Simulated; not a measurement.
**TaF4: geometry relaxation**

- system: TaF4, multiplicity 2
- method: B3LYP/def2-SVP, UKS, core potentials def2-SVP

Figures and captions count atoms from 1; the log counts them from 0 in places.

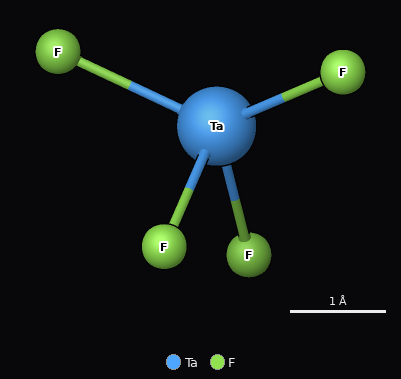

**Figure 1.** The input geometry (ball-and-stick view, seen at a tilt). Sticks mark near contacts.

Input:
```yaml
crystal:
  periodic: [false, false, false]
  atoms:
    - {symbol: Ta, position_ang: [0.000080, -0.000050, 0.000020]}
    - {symbol: F, position_ang: [1.542230, -0.861760, 0.535750]}
    - {symbol: F, position_ang: [-0.806180, -0.458120, -1.596180]}
    - {symbol: F, position_ang: [1.030090, 1.290020, -0.890420]}
    - {symbol: F, position_ang: [-0.736030, 1.319740, 1.060250]}
basis:
  gaussian:
    orbitals: def2-SVP
magnetization:
  spin_polarized: true
  initial_magnetization: 1
hamiltonian:
  xc: {name: B3LYP}
relax: {}
```

Run as:
```bash
dft run input.yaml --threads 1 --pin off --max-ram 3480MiB --events-out events.jsonl --progress --plain --runs-dir runs
```

The program's output:
```
The last accepted step is kept in runs//last_step.txt (removed where the run ends without a failure and the disk answers)
Functional definition: B3LYP
  name "B3LYP"
  parameter a0 = 0.2
  parameter ax = 0.72
  parameter ac = 0.81
  exchange = (1 - a0 - ax)*slater_x + ax*b88_x + a0*exact_x
  correlation = (1 - ac)*vwn_rpa_c + ac*lyp_c
901 factors; integrals over basis functions are off by at most 1.7e-4 eV
mean field evaluation 1: about -12409.0711 eV, gradient 4.8e1 eV
mean field evaluation 2: about -12364.6686 eV, gradient 1.3e2 eV
mean field evaluation 4: about -12416.1758 eV, gradient 8.2e0 eV
mean field evaluation 8: about -12416.4430 eV, gradient 2.7e-1 eV
mean field evaluation 16: about -12416.4433 eV, gradient 3.8e-3 eV
mean field evaluation 32: about -12416.4445 eV, gradient 1.8e-2 eV
mean field evaluation 64: about -12416.4435 eV, gradient 7.2e-2 eV
mean field evaluation 96: about -12416.4444 eV, gradient 1.2e-2 eV
mean field evaluation 128: about -12416.4402 eV, gradient 3.2e-1 eV
mean field -12416.44455255 eV, -456.2959211378 hartree, gradient 6.4e-9 eV, S^2 0.751523; 5 other end points of the search recorded, 0 dependent functions left out
the calculation of the forces begins
reference -12416.44482674 eV, -456.2959312140 hartree; 25, 24 occupied and 63, 64 virtual orbitals, 901 factors
relax step   1: F+E_penalty+E_count = -12416.44455255 eV  Δ(F+E_penalty+E_count) = +0.000e0 eV  max|allowed force component| = 2.538e0 eV/Å  Δτ_max = 0.0000 Å  (642 SCF iters, accepted)
these checks for a lower state are left out or cut short: starts, cluster_reference, orbital_swaps, neighbouring_geometries, increment
901 factors; integrals over basis functions are off by at most 2.1e-4 eV
mean field -12416.99671873 eV, -456.3162128707 hartree, gradient 5.1e-6 eV, S^2 0.751552; 1 other end points of the search recorded, 0 dependent functions left out
the calculation of the forces begins
reference -12416.99699851 eV, -456.3162231522 hartree; 25, 24 occupied and 63, 64 virtual orbitals, 901 factors
relax step   2: F+E_penalty+E_count = -12416.99671873 eV  Δ(F+E_penalty+E_count) = -5.522e-1 eV  max|allowed force component| = 9.632e-1 eV/Å  Δτ_max = 0.1952 Å  (74 SCF iters, accepted)
these checks for a lower state are left out or cut short: starts, cluster_reference, orbital_swaps, neighbouring_geometries, increment
901 factors; integrals over basis functions are off by at most 2.0e-4 eV
mean field evaluation 160: about -12417.1368 eV, gradient 1.8e-1 eV
mean field -12417.13710029 eV, -456.3213717977 hartree, gradient 1.1e-5 eV, S^2 0.751532; 0 other end points of the search recorded, 0 dependent functions left out
the calculation of the forces begins
reference -12417.13738065 eV, -456.3213821007 hartree; 25, 24 occupied and 63, 64 virtual orbitals, 901 factors
relax step   3: F+E_penalty+E_count = -12417.13710029 eV  Δ(F+E_penalty+E_count) = -1.404e-1 eV  max|allowed force component| = 1.601e0 eV/Å  Δτ_max = 0.1793 Å  (50 SCF iters, accepted)
these checks for a lower state are left out or cut short: starts, cluster_reference, orbital_swaps, neighbouring_geometries, increment
901 factors; integrals over basis functions are off by at most 2.0e-4 eV
mean field -12417.21426742 eV, -456.3242076375 hartree, gradient 1.5e-6 eV, S^2 0.751409; 0 other end points of the search recorded, 0 dependent functions left out
the calculation of the forces begins
reference -12417.21454746 eV, -456.3242179289 hartree; 25, 24 occupied and 63, 64 virtual orbitals, 901 factors
relax step   4: F+E_penalty+E_count = -12417.21426742 eV  Δ(F+E_penalty+E_count) = -7.717e-2 eV  max|allowed force component| = 6.491e-1 eV/Å  Δτ_max = 0.0884 Å  (75 SCF iters, accepted)
these checks for a lower state are left out or cut short: starts, cluster_reference, orbital_swaps, neighbouring_geometries, increment
901 factors; integrals over basis functions are off by at most 2.1e-4 eV
mean field evaluation 192: about -12417.4527 eV, gradient 6.8e-4 eV
mean field -12417.45266283 eV, -456.3329685074 hartree, gradient 2.4e-5 eV, S^2 0.751012; 0 other end points of the search recorded, 0 dependent functions left out
the calculation of the forces begins
reference -12417.45294205 eV, -456.3329787686 hartree; 25, 24 occupied and 63, 64 virtual orbitals, 901 factors
relax step   5: F+E_penalty+E_count = -12417.45266283 eV  Δ(F+E_penalty+E_count) = -2.384e-1 eV  max|allowed force component| = 9.674e-1 eV/Å  Δτ_max = 0.1973 Å  (47 SCF iters, accepted)
these checks for a lower state are left out or cut short: starts, cluster_reference, orbital_swaps, neighbouring_geometries, increment
901 factors; integrals over basis functions are off by at most 2.4e-4 eV
mean field -12417.62617760 eV, -456.3393450575 hartree, gradient 1.6e-5 eV, S^2 0.750993; 0 other end points of the search recorded, 0 dependent functions left out
the calculation of the forces begins
reference -12417.62645495 eV, -456.3393552500 hartree; 25, 24 occupied and 63, 64 virtual orbitals, 901 factors
relax step   6: F+E_penalty+E_count = -12417.62617760 eV  Δ(F+E_penalty+E_count) = -1.735e-1 eV  max|allowed force component| = 1.860e0 eV/Å  Δτ_max = 0.1969 Å  (40 SCF iters, accepted)
these checks for a lower state are left out or cut short: starts, cluster_reference, orbital_swaps, neighbouring_geometries, increment
901 factors; integrals over basis functions are off by at most 2.5e-4 eV
mean field -12417.75123188 eV, -456.3439407174 hartree, gradient 2.0e-5 eV, S^2 0.751011; 0 other end points of the search recorded, 0 dependent functions left out
the calculation of the forces begins
reference -12417.75151008 eV, -456.3439509411 hartree; 25, 24 occupied and 63, 64 virtual orbitals, 901 factors
relax step   7: F+E_penalty+E_count = -12417.75123188 eV  Δ(F+E_penalty+E_count) = -1.251e-1 eV  max|allowed force component| = 8.481e-1 eV/Å  Δτ_max = 0.1908 Å  (39 SCF iters, accepted)
these checks for a lower state are left out or cut short: starts, cluster_reference, orbital_swaps, neighbouring_geometries, increment
901 factors; integrals over basis functions are off by at most 2.4e-4 eV
mean field -12417.81133408 eV, -456.3461494324 hartree, gradient 1.1e-5 eV, S^2 0.750982; 0 other end points of the search recorded, 0 dependent functions left out
the calculation of the forces begins
reference -12417.81161143 eV, -456.3461596249 hartree; 25, 24 occupied and 63, 64 virtual orbitals, 901 factors
relax step   8: F+E_penalty+E_count = -12417.81133408 eV  Δ(F+E_penalty+E_count) = -6.010e-2 eV  max|allowed force component| = 3.090e-1 eV/Å  Δτ_max = 0.0488 Å  (35 SCF iters, accepted)
these checks for a lower state are left out or cut short: starts, cluster_reference, orbital_swaps, neighbouring_geometries, increment
901 factors; integrals over basis functions are off by at most 2.4e-4 eV
mean field evaluation 224: about -12417.8212 eV, gradient 1.8e-5 eV
mean field -12417.82121656 eV, -456.3465126071 hartree, gradient 1.8e-5 eV, S^2 0.750976; 0 other end points of the search recorded, 0 dependent functions left out
the calculation of the forces begins
reference -12417.82149320 eV, -456.3465227732 hartree; 25, 24 occupied and 63, 64 virtual orbitals, 901 factors
relax step   9: F+E_penalty+E_count = -12417.82121656 eV  Δ(F+E_penalty+E_count) = -9.882e-3 eV  max|allowed force component| = 6.003e-2 eV/Å  Δτ_max = 0.0326 Å  (35 SCF iters, accepted)
these checks for a lower state are left out or cut short: starts, cluster_reference, orbital_swaps, neighbouring_geometries, increment
901 factors; integrals over basis functions are off by at most 2.4e-4 eV
mean field -12417.82133236 eV, -456.3465168627 hartree, gradient 1.3e-5 eV, S^2 0.750976; 0 other end points of the search recorded, 0 dependent functions left out
the calculation of the forces begins
reference -12417.82160896 eV, -456.3465270274 hartree; 25, 24 occupied and 63, 64 virtual orbitals, 901 factors
relax step  10: F+E_penalty+E_count = -12417.82133236 eV  Δ(F+E_penalty+E_count) = -1.158e-4 eV  max|allowed force component| = 2.030e-2 eV/Å  Δτ_max = 0.0033 Å  (35 SCF iters, accepted)
these checks for a lower state are left out or cut short: starts, cluster_reference, orbital_swaps, neighbouring_geometries, increment
901 factors; integrals over basis functions are off by at most 2.4e-4 eV
mean field -12417.82134252 eV, -456.3465172359 hartree, gradient 9.2e-6 eV, S^2 0.750976; 0 other end points of the search recorded, 0 dependent functions left out
the calculation of the forces begins
reference -12417.82161911 eV, -456.3465274006 hartree; 25, 24 occupied and 63, 64 virtual orbitals, 901 factors
relax step  11: F+E_penalty+E_count = -12417.82134252 eV  Δ(F+E_penalty+E_count) = -1.015e-5 eV  max|allowed force component| = 5.743e-4 eV/Å  Δτ_max = 0.0011 Å  (30 SCF iters, accepted)
```

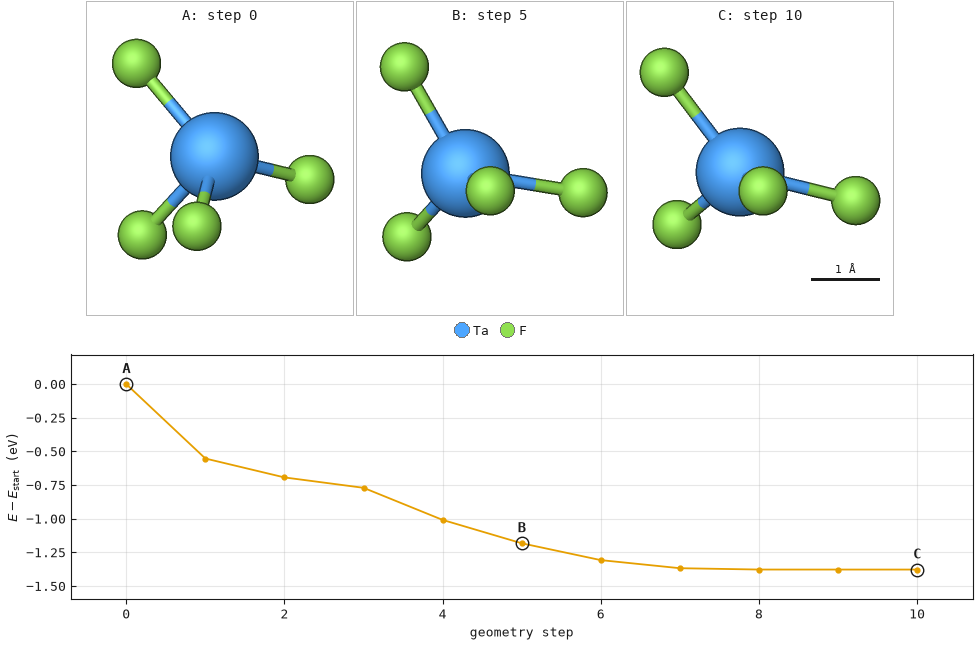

**Figure 2.** Frames of the relaxation (ball-and-stick view, seen at an oblique angle) above the curves, on which the letters mark them (the first geometry is step 0 here and step 1 in the log).

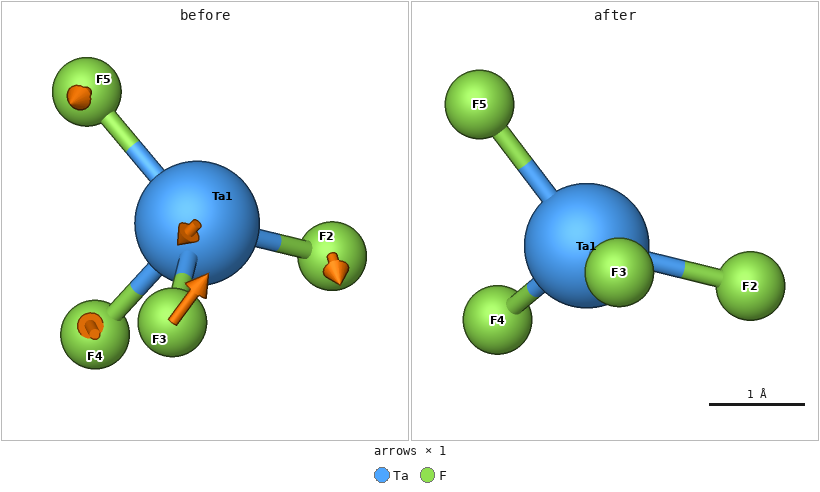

**Figure 3.** Before (left) and after (right) the relaxation, at one scale (ball-and-stick view, seen at an oblique angle). The orange arrows give the displacements, at true length. F3 moves most after the best rigid fit: 0.67 Å. Largest moves by element: F 0.67 Å, Ta 0.38 Å. Among the contacts that change: Ta1–F2 1.846 → 1.878 Å. Among the angles that change: F3–Ta1–F4 90.0° → 140.1°, F2–Ta1–F3 120.0° → 96.7°, F2–Ta1–F5 120.0° → 140.1°. Over 10 geometry steps the energy falls by 1.377 eV. The largest force component goes from 2.5 to 0.00057 eV/Å. (Atoms are counted from 1 in the order of the input.)

```
901 factors; integrals over basis functions are off by at most 2.4e-4 eV
mean field -12417.82134252 eV, -456.3465172359 hartree, gradient 9.2e-6 eV, S^2 0.750976; 1 other end points of the search recorded, 0 dependent functions left out
the calculation of the forces begins
reference -12417.82161911 eV, -456.3465274006 hartree; 25, 24 occupied and 63, 64 virtual orbitals, 901 factors
Total energy: -12417.82161911 eV, -456.3465274006 hartree
Atom 0 at     0.205957     0.257890    -0.178157 Å, force     0.000431     0.000029    -0.000574 eV/Å
Atom 1 at     1.464909    -1.090753     0.175186 Å, force     0.000154    -0.000402     0.000151 eV/Å
Atom 2 at    -1.062975    -0.842564    -1.019344 Å, force     0.000264     0.000322     0.000148 eV/Å
Atom 3 at     1.443752     1.608681    -0.592890 Å, force    -0.000466    -0.000231     0.000007 eV/Å
Atom 4 at    -1.021454     1.356575     0.724625 Å, force    -0.000382     0.000282     0.000268 eV/Å
Dipole moment:    -0.000155    -0.000157    -0.000038 e Å
```

Trajectory as extended XYZ (Å, eV, eV/Å), 11 frames, from step=1 to step=11:
```
5
Properties=species:S:1:pos:R:3:forces:R:3 step=1 energy=-12416.44455
Ta    0.0001   -0.0001    0.0000    2.5382  -0.1039   0.0571
F     1.5422   -0.8618    0.5357    0.5044  -0.9637   0.6154
F    -0.8062   -0.4581   -1.5962   -1.6867  -0.6596  -1.6480
F     1.0301    1.2900   -0.8904    0.2480   0.4342  -0.2935
F    -0.7360    1.3197    1.0602   -1.6039   1.2930   1.2690
5
Properties=species:S:1:pos:R:3:forces:R:3 step=2 energy=-12416.99672
Ta    0.1543    0.0982   -0.0683   -0.5593   0.1108  -0.0606
F     1.5493   -0.9861    0.6160   -0.3575   0.2520  -0.1678
F    -0.9410   -0.5025   -1.5475    0.2825   0.2669   0.9632
F     1.1404    1.4170   -0.9768    0.3946   0.1548  -0.1043
F    -0.8728    1.2632    1.0861    0.2397  -0.7845  -0.6305
5
Properties=species:S:1:pos:R:3:forces:R:3 step=3 energy=-12417.13710
Ta    0.2269    0.1654   -0.1149   -1.6013   0.2796  -0.1709
F     1.5452   -0.9809    0.6080    0.0023   0.0452  -0.0730
F    -1.0525   -0.4905   -1.4076    0.6990   0.2369   0.7900
F     1.3004    1.4492   -0.9972    0.2379   0.0236   0.0363
F    -0.9897    1.1466    1.0211    0.6621  -0.5854  -0.5824
5
Properties=species:S:1:pos:R:3:forces:R:3 step=4 energy=-12417.21427
Ta    0.2169    0.2074   -0.1455   -0.6491   0.3167  -0.2488
F     1.5194   -0.9587    0.5697    0.0452  -0.1981  -0.1662
F    -1.0788   -0.5270   -1.3432    0.3425  -0.1007   0.4515
F     1.3850    1.4585   -0.9732   -0.0467   0.0086   0.3215
F    -1.0123    1.1097    1.0016    0.3081  -0.0266  -0.3581
5
Properties=species:S:1:pos:R:3:forces:R:3 step=5 energy=-12417.45266
Ta    0.1962    0.2731   -0.1980    0.9674   0.0695  -0.5892
F     1.4676   -0.9739    0.4446   -0.2416  -0.1387  -0.5736
F    -1.1094   -0.6641   -1.2046    0.3782  -0.2144   0.4457
F     1.5034    1.5264   -0.8575   -0.8578  -0.4327   0.7673
F    -1.0277    1.1283    0.9250   -0.2461   0.7162  -0.0502
5
Properties=species:S:1:pos:R:3:forces:R:3 step=6 energy=-12417.62618
Ta    0.1821    0.3128   -0.2195    1.8599  -0.6919  -0.8868
F     1.4280   -1.0296    0.2878   -0.4745   0.3349  -0.4509
F    -1.1012   -0.8092   -1.0718    0.6375   0.3839   0.3884
F     1.5553    1.6000   -0.7153   -1.3578  -0.9205   0.5433
F    -1.0341    1.2158    0.8283   -0.6651   0.8937   0.4060
5
Properties=species:S:1:pos:R:3:forces:R:3 step=7 energy=-12417.75123
Ta    0.1922    0.2546   -0.1564    0.5594  -0.3530  -0.4537
F     1.4559   -1.1354    0.2127   -0.6096   0.8481  -0.2056
F    -1.0361   -0.8671   -1.0876    0.4373   0.5829   0.5628
F     1.4097    1.6445   -0.6315   -0.4750  -0.7643   0.3084
F    -0.9916    1.3932    0.7722    0.0880  -0.3138  -0.2119
5
Properties=species:S:1:pos:R:3:forces:R:3 step=8 energy=-12417.81133
Ta    0.1990    0.2605   -0.1771    0.2739  -0.2042  -0.0933
F     1.4629   -1.0947    0.2066   -0.2739   0.3090  -0.1350
F    -1.0586   -0.8406   -1.0544    0.1743   0.1732   0.1988
F     1.4402    1.6123   -0.6228   -0.2042  -0.2339   0.1293
F    -1.0135    1.3523    0.7572    0.0299  -0.0440  -0.0999
5
Properties=species:S:1:pos:R:3:forces:R:3 step=9 energy=-12417.82122
Ta    0.2041    0.2588   -0.1793    0.0092  -0.0600   0.0160
F     1.4664   -1.0875    0.1775   -0.0326   0.0201  -0.0137
F    -1.0639   -0.8424   -1.0223    0.0129   0.0079   0.0097
F     1.4450    1.6053   -0.5944    0.0093   0.0273  -0.0042
F    -1.0214    1.3558    0.7280    0.0012   0.0048  -0.0078
5
Properties=species:S:1:pos:R:3:forces:R:3 step=10 energy=-12417.82133
Ta    0.2053    0.2582   -0.1785    0.0023  -0.0203  -0.0003
F     1.4653   -1.0897    0.1752   -0.0059   0.0020  -0.0018
F    -1.0634   -0.8430   -1.0197    0.0050   0.0045   0.0029
F     1.4443    1.6077   -0.5927    0.0032   0.0088  -0.0028
F    -1.0213    1.3566    0.7251   -0.0046   0.0049   0.0020
5
Properties=species:S:1:pos:R:3:forces:R:3 step=11 energy=-12417.82134
Ta    0.2060    0.2579   -0.1782    0.0004   0.0000  -0.0006
F     1.4649   -1.0908    0.1752    0.0002  -0.0004   0.0002
F    -1.0630   -0.8426   -1.0193    0.0003   0.0003   0.0001
F     1.4438    1.6087   -0.5929   -0.0005  -0.0002   0.0000
F    -1.0215    1.3566    0.7246   -0.0004   0.0003   0.0003
```

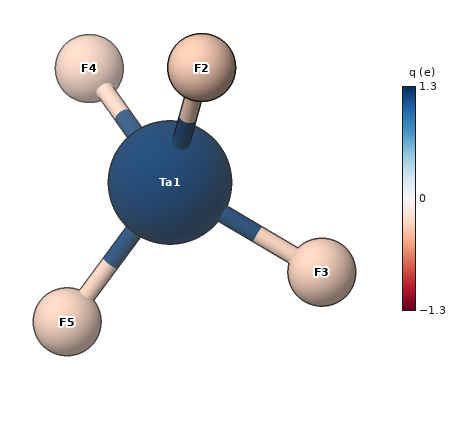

**Figure 4.** Mulliken charges, as the colour of each atom (ball-and-stick view, seen at a tilt; atoms are numbered from 1 in the order of the input). By element: Ta +1.27 and F −0.32 e.

Key numbers:

- outcome: converged
- total energy: −456.346527 hartree
- basis functions: 88
- largest force: 0.001 eV/Å
- ⟨S²⟩: 0.751
- SCF solution under orbital rotations: stable
- dipole moment: 0.00 D
- hardware: 1 thread of AMD EPYC (Zen 5), 64 GiB of memory available, shared host
- wall time: 66 s
- peak memory: 0.3 GiB
